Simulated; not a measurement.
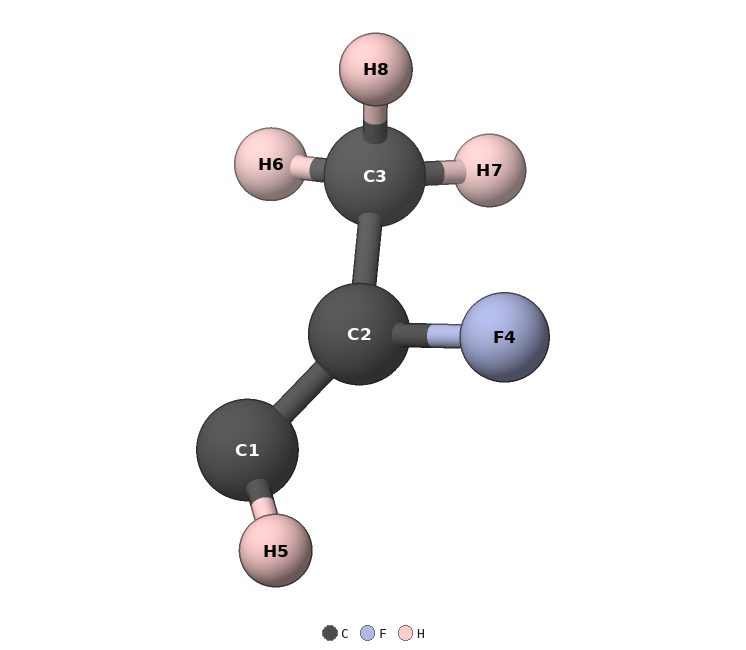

The species has charge −1 and is a spin singlet. The computed structure is the end point of a PBE0-D4/def2-TZVPD optimisation. No frequency run is at hand to confirm it as a minimum.

What are the angles C2–C1–H5, C1–C2–C3, C1–C2–F4, C3–C2–F4, C2–C3–H6, C2–C3–H7, H6–C3–H7, H7–C3–H8?

```tsv
angle	degrees
C2–C1–H5	111.3
C1–C2–C3	131.1
C1–C2–F4	124.5
C3–C2–F4	104.4
C2–C3–H6	108.9
C2–C3–H7	111.8
H6–C3–H7	108.8
H7–C3–H8	106.6
```

Cost: the PBE0-D4/def2-TZVPD run behind this (8 atoms in its input) took 29 s (wall time) on 2 threads of Arm Neoverse V2. The host was shared, and the program was a development build.
